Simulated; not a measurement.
**CH₂BN: geometry relaxation**

- system: CH₂BN
- method: RKS PBE0-D4/def2-TZVPD

Figures and captions count atoms from 1; the log counts them from 0 in places.

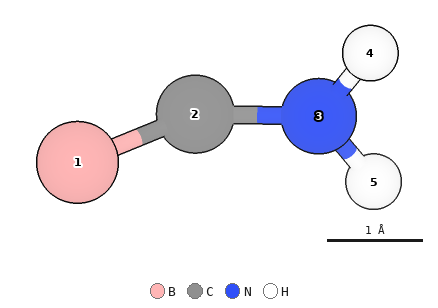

The input geometry (ball-and-stick view, seen at a tilt; atoms are numbered from 1 in the order of the input).

### Input file
```yaml
crystal:
  periodic: [false, false, false]
  atoms:
    - { symbol: B, position_ang: [-1.964468, 0.067985, 0.671187] }
    - { symbol: C, position_ang: [-0.561091, -0.303744, 0.455377] }
    - { symbol: "N", position_ang: [0.529618, -0.009023, -0.188546] }
    - { symbol: H, position_ang: [0.759562, -0.403467, -1.113521] }
    - { symbol: H, position_ang: [1.236369, 0.648259, 0.175493] }
basis:
  gaussian: { orbitals: def2-TZVPD }
hamiltonian:
  xc: pbe0
  dispersion: d4
output:
  forces: true
relax:
  f_tol: 0.003
  max_steps: 120
```

Hardware: 1 thread of Arm Neoverse V2, 112 GiB of memory available, shared host.

Run as:
```bash
dft run input.yaml --threads 1 --pin off --max-ram 2560MiB --backend cpu --events-out ev --progress --plain --runs-dir out
```

### Output
```
The last accepted step is kept in [file] (removed where the run ends without a failure and the disk answers)
Engine: dft, aarch64-unknown-linux-gnu
Functional definition: PBE0
  parameter a = 0.25
  parameter kappa = 0.804
  parameter beta = 0.06672455060314922
  exchange = (1 - a)*pbe_x(kappa = kappa, mu = beta*pi^2/3) + a*exact_x
  correlation = pbe_c(beta = beta)
620 factors; their error is unknown
mean field evaluation 1: about -3220.3677 eV, gradient 5.4e1 eV
mean field evaluation 2: about -3198.2966 eV, gradient 1.0e2 eV
mean field evaluation 4: about -3226.7322 eV, gradient 1.2e1 eV
mean field evaluation 8: about -3227.2255 eV, gradient 8.3e-2 eV
mean field evaluation 16: about -3227.2325 eV, gradient 8.6e-6 eV
mean field -3227.23251086 eV, -118.5986072772 hartree, gradient 8.6e-6 eV, S^2 0.000000; 0 other end points of the search recorded, 0 dependent functions left out
the calculation of the forces begins
reference -3227.23253844 eV, -118.5986082908 hartree; 10, 10 occupied and 119, 119 virtual orbitals, 620 factors
relax step   1: F+E_penalty+E_count = -3227.28607587 eV  Δ(F+E_penalty+E_count) = +0.000e0 eV  max|allowed force component| = 8.172e-1 eV/Å  Δτ_max = 0.0000 Å  (33 SCF iters, accepted)
these checks for a lower state are left out or cut short: starts, cluster_reference, orbital_swaps, neighbouring_geometries, increment
620 factors; their error is unknown
mean field -3227.25703554 eV, -118.5995085426 hartree, gradient 1.7e-5 eV, S^2 0.000000; 0 other end points of the search recorded, 0 dependent functions left out
the calculation of the forces begins
reference -3227.25706310 eV, -118.5995095554 hartree; 10, 10 occupied and 119, 119 virtual orbitals, 620 factors
relax step   2: F+E_penalty+E_count = -3227.31065697 eV  Δ(F+E_penalty+E_count) = -2.458e-2 eV  max|allowed force component| = 3.304e-1 eV/Å  Δτ_max = 0.0246 Å  (38 SCF iters, accepted)
these checks for a lower state are left out or cut short: starts, cluster_reference, orbital_swaps, neighbouring_geometries, increment
620 factors; their error is unknown
mean field evaluation 32: about -3227.2637 eV, gradient 1.4e-5 eV
mean field -3227.26366238 eV, -118.5997520745 hartree, gradient 1.4e-5 eV, S^2 0.000000; 0 other end points of the search recorded, 0 dependent functions left out
the calculation of the forces begins
reference -3227.26369005 eV, -118.5997530916 hartree; 10, 10 occupied and 119, 119 virtual orbitals, 620 factors
relax step   3: F+E_penalty+E_count = -3227.31733845 eV  Δ(F+E_penalty+E_count) = -6.681e-3 eV  max|allowed force component| = 2.938e-1 eV/Å  Δτ_max = 0.0237 Å  (38 SCF iters, accepted)
these checks for a lower state are left out or cut short: starts, cluster_reference, orbital_swaps, neighbouring_geometries, increment
620 factors; their error is unknown
mean field -3227.27016469 eV, -118.5999910302 hartree, gradient 5.3e-6 eV, S^2 0.000000; 0 other end points of the search recorded, 0 dependent functions left out
the calculation of the forces begins
reference -3227.27019269 eV, -118.5999920589 hartree; 10, 10 occupied and 119, 119 virtual orbitals, 620 factors
relax step   4: F+E_penalty+E_count = -3227.32366172 eV  Δ(F+E_penalty+E_count) = -6.323e-3 eV  max|allowed force component| = 2.509e-1 eV/Å  Δτ_max = 0.0564 Å  (35 SCF iters, accepted)
these checks for a lower state are left out or cut short: starts, cluster_reference, orbital_swaps, neighbouring_geometries, increment
620 factors; their error is unknown
mean field -3227.27159331 eV, -118.6000435308 hartree, gradient 2.3e-5 eV, S^2 0.000000; 0 other end points of the search recorded, 0 dependent functions left out
the calculation of the forces begins
reference -3227.27162118 eV, -118.6000445551 hartree; 10, 10 occupied and 119, 119 virtual orbitals, 620 factors
relax step   5: F+E_penalty+E_count = -3227.32505072 eV  Δ(F+E_penalty+E_count) = -1.389e-3 eV  max|allowed force component| = 9.209e-2 eV/Å  Δτ_max = 0.0056 Å  (37 SCF iters, accepted)
these checks for a lower state are left out or cut short: starts, cluster_reference, orbital_swaps, neighbouring_geometries, increment
620 factors; their error is unknown
mean field -3227.27162588 eV, -118.6000447279 hartree, gradient 2.3e-5 eV, S^2 0.000000; 0 other end points of the search recorded, 0 dependent functions left out
the calculation of the forces begins
reference -3227.27165375 eV, -118.6000457521 hartree; 10, 10 occupied and 119, 119 virtual orbitals, 620 factors
relax step   6: F+E_penalty+E_count = -3227.32507708 eV  Δ(F+E_penalty+E_count) = -2.636e-5 eV  max|allowed force component| = 5.712e-2 eV/Å  Δτ_max = 0.0017 Å  (39 SCF iters, accepted)
these checks for a lower state are left out or cut short: starts, cluster_reference, orbital_swaps, neighbouring_geometries, increment
620 factors; their error is unknown
mean field evaluation 64: about -3227.2717 eV, gradient 2.3e-5 eV
mean field -3227.27166606 eV, -118.6000462045 hartree, gradient 2.3e-5 eV, S^2 0.000000; 0 other end points of the search recorded, 0 dependent functions left out
the calculation of the forces begins
reference -3227.27169394 eV, -118.6000472288 hartree; 10, 10 occupied and 119, 119 virtual orbitals, 620 factors
relax step   7: F+E_penalty+E_count = -3227.32512550 eV  Δ(F+E_penalty+E_count) = -4.842e-5 eV  max|allowed force component| = 1.003e-3 eV/Å  Δτ_max = 0.0015 Å  (37 SCF iters, accepted)
```

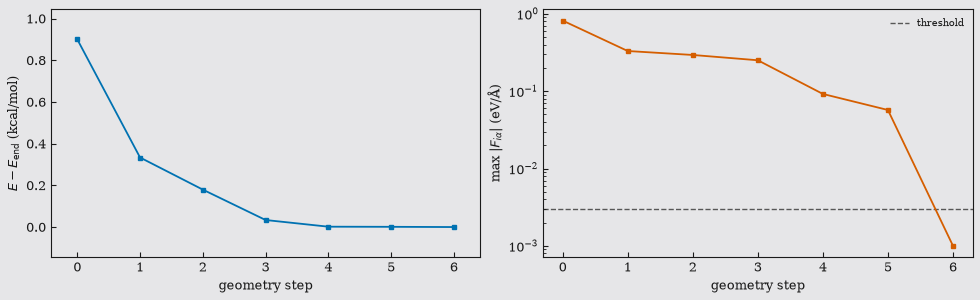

Progress of the relaxation, step by step (the first geometry is step 0 here and step 1 in the log).

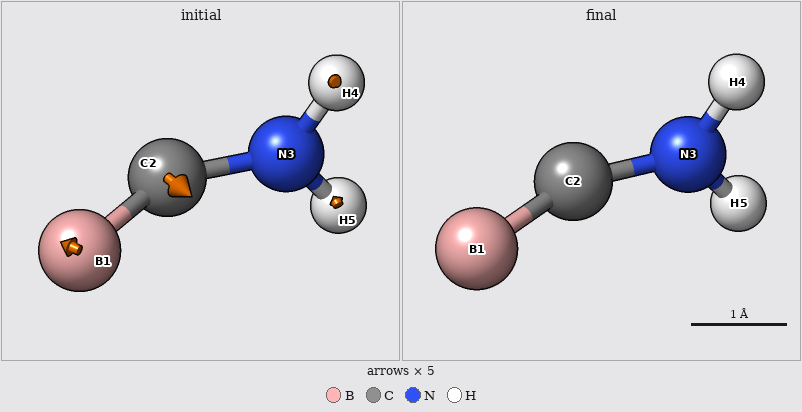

Before (left) and after (right) the relaxation, at one scale (ball-and-stick view, seen at a tilt). The orange arrows give the displacements, magnified 5 times. Over 6 geometry steps the energy falls by 0.90 kcal/mol. The largest force component goes from 0.82 to 0.001 eV/Å. C2 moves most after the best rigid fit: 0.083 Å. Largest moves by element: C 0.083 Å, B 0.051 Å, H 0.026 Å, N 0.014 Å. Among the contacts that change: C2–N3 1.300 → 1.276 Å, N3–H4 1.032 → 1.018 Å, B1–C2 1.468 → 1.463 Å. Among the angles that change: B1–C2–N3 144.8° → 152.9°. (Atoms are counted from 1 in the order of the input.)

```
620 factors; their error is unknown
mean field -3227.27166606 eV, -118.6000462045 hartree, gradient 2.3e-5 eV, S^2 0.000000; 1 other end points of the search recorded, 0 dependent functions left out
the calculation of the forces begins
reference -3227.27169394 eV, -118.6000472288 hartree; 10, 10 occupied and 119, 119 virtual orbitals, 620 factors
Total energy: -3227.32515338 eV, -118.6020118270 hartree
Atom 0 at    -1.973911     0.030963     0.704886 Å, force     0.000534    -0.000133    -0.000089 eV/Å
Atom 1 at    -0.567722    -0.238408     0.404522 Å, force    -0.001003     0.000087     0.000300 eV/Å
Atom 2 at     0.531126     0.001210    -0.197453 Å, force     0.000146    -0.000060    -0.000005 eV/Å
Atom 3 at     0.769054    -0.417867    -1.094518 Å, force     0.000282     0.000320     0.000224 eV/Å
Atom 4 at     1.241443     0.624113     0.182552 Å, force     0.000040    -0.000214    -0.000431 eV/Å
Dipole moment:     1.155340    -0.102478    -0.343747 e Å
```

### Trajectory as extended XYZ (Å, eV, eV/Å), 7 frames, from step=1 to step=7
```
5
Properties=species:S:1:pos:R:3:forces:R:3 step=1 energy=-3227.28608
B    -1.9645    0.0680    0.6712    0.1887  -0.1548   0.0565
C    -0.5611   -0.3037    0.4554    0.8172   0.5420  -0.7445
N     0.5296   -0.0090   -0.1885   -0.3700  -0.1638   0.2705
H     0.7596   -0.4035   -1.1135   -0.1913   0.1677   0.5512
H     1.2364    0.6483    0.1755   -0.4446  -0.3911  -0.1337
5
Properties=species:S:1:pos:R:3:forces:R:3 step=2 energy=-3227.31066
B    -1.9594    0.0561    0.6790    0.0665  -0.1121   0.0669
C    -0.5561   -0.2860    0.4391    0.1514   0.3304  -0.3256
N     0.5191    0.0095   -0.1998    0.0357  -0.2396   0.1823
H     0.7617   -0.4115   -1.0986   -0.0928   0.0856   0.1301
H     1.2347    0.6319    0.1802   -0.1608  -0.0644  -0.0537
5
Properties=species:S:1:pos:R:3:forces:R:3 step=3 energy=-3227.31734
B    -1.9531    0.0560    0.6768   -0.0085  -0.0820   0.0700
C    -0.5518   -0.2783    0.4312   -0.2938   0.0896   0.0356
N     0.5287   -0.0089   -0.1883    0.1589   0.0145  -0.0706
H     0.7526   -0.4039   -1.0966    0.0454  -0.0691  -0.0886
H     1.2236    0.6351    0.1769    0.0980   0.0469   0.0536
5
Properties=species:S:1:pos:R:3:forces:R:3 step=4 energy=-3227.32366
B    -1.9687    0.0288    0.7047   -0.2509   0.0565   0.0467
C    -0.5707   -0.2339    0.4020    0.1600  -0.0951   0.0184
N     0.5301   -0.0015   -0.1949    0.0967   0.0574  -0.0826
H     0.7690   -0.4166   -1.0931   -0.0113  -0.0278  -0.0139
H     1.2404    0.6232    0.1813    0.0055   0.0090   0.0313
5
Properties=species:S:1:pos:R:3:forces:R:3 step=5 energy=-3227.32505
B    -1.9739    0.0308    0.7050    0.0012   0.0015  -0.0017
C    -0.5678   -0.2381    0.4043    0.0453   0.0068  -0.0223
N     0.5320    0.0015   -0.1981   -0.0921  -0.0191   0.0497
H     0.7686   -0.4181   -1.0942    0.0163  -0.0089  -0.0303
H     1.2410    0.6239    0.1829    0.0293   0.0196   0.0047
5
Properties=species:S:1:pos:R:3:forces:R:3 step=6 energy=-3227.32508
B    -1.9751    0.0306    0.7057    0.0238  -0.0043  -0.0053
C    -0.5680   -0.2378    0.4041   -0.0496  -0.0016   0.0196
N     0.5306    0.0011   -0.1972    0.0571   0.0124  -0.0312
H     0.7702   -0.4177   -1.0945   -0.0138   0.0009   0.0136
H     1.2423    0.6238    0.1820   -0.0176  -0.0075   0.0033
5
Properties=species:S:1:pos:R:3:forces:R:3 step=7 energy=-3227.32513
B    -1.9739    0.0310    0.7049    0.0005  -0.0001  -0.0001
C    -0.5677   -0.2384    0.4045   -0.0010   0.0001   0.0003
N     0.5311    0.0012   -0.1975    0.0001  -0.0001   0.0000
H     0.7691   -0.4179   -1.0945    0.0003   0.0003   0.0002
H     1.2414    0.6241    0.1826    0.0000  -0.0002  -0.0004
```

### Results in brief

```json
{"quantity": "outcome", "value": "converged"}
{"quantity": "total energy", "value": "−3227.3252 eV"}
{"quantity": "mean-field energy", "value": "−3227.2717 eV"}
{"quantity": "largest force (length of the vector) at the end", "value": "0.001 eV/Å"}
{"quantity": "wall time", "value": "21 s"}
{"quantity": "peak memory", "value": "0.18 GiB"}
```
